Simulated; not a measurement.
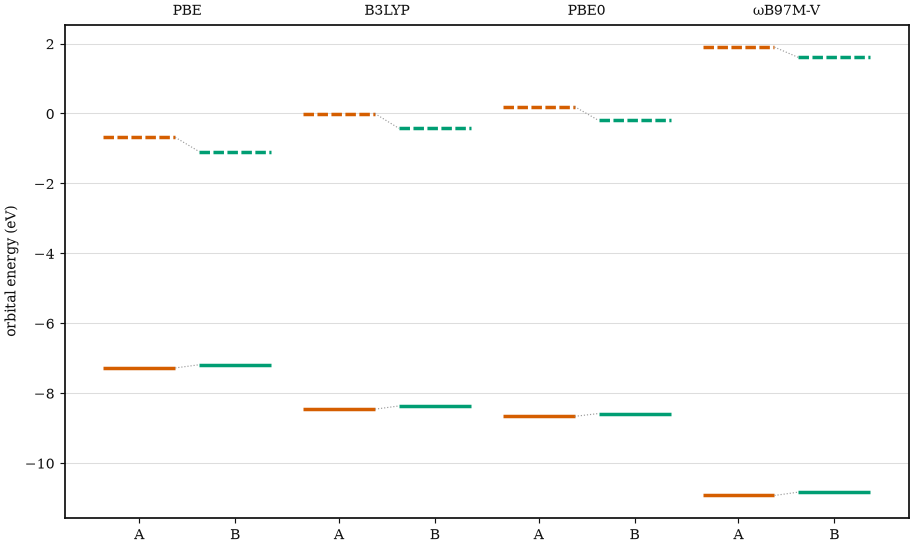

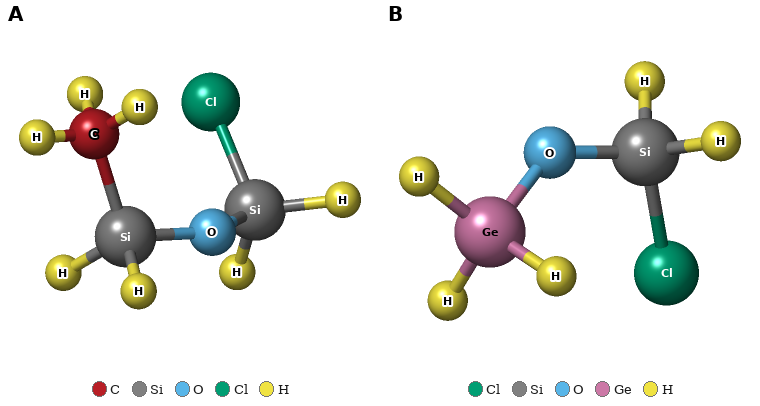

One change: A, CH₇ClOSi₂ (SMILES C[SiH2]O[SiH2]Cl), becomes B, GeSiH₅OCl (SMILES Cl[SiH2][O][GeH3]). CH₅Si (bound through Si) on O is replaced by GeH₃. HOMO (solid) and LUMO (dashed) computed in def2-TZVPP at PBE0-D4/def2-TZVP geometries, both minima by their frequencies, gas phase. Empty levels above zero depend strongly on the basis.

What does the change do to HOMO and LUMO?

Answer. PBE: the HOMO rises by 0.09 eV, the LUMO falls by 0.41 eV, and the separation goes from 6.60 to 6.10 eV. B3LYP: the HOMO rises by 0.09 eV, the LUMO falls by 0.42 eV, and the separation goes from 8.46 to 7.94 eV. PBE0: the HOMO rises by 0.08 eV, the LUMO falls by 0.40 eV, and the separation goes from 8.86 to 8.38 eV. ωB97M-V: the HOMO rises by 0.10 eV, the LUMO falls by 0.30 eV, and the separation goes from 12.83 to 12.43 eV.

Do the functionals agree on the effect?

Answer. They agree on the direction for both levels; the HOMO shift lies between 0.08 and 0.10 eV and the LUMO shift between −0.42 and −0.30 eV, while the separations themselves differ by up to 6.3 eV between functionals.

Note: one conformer of each flexible molecule.
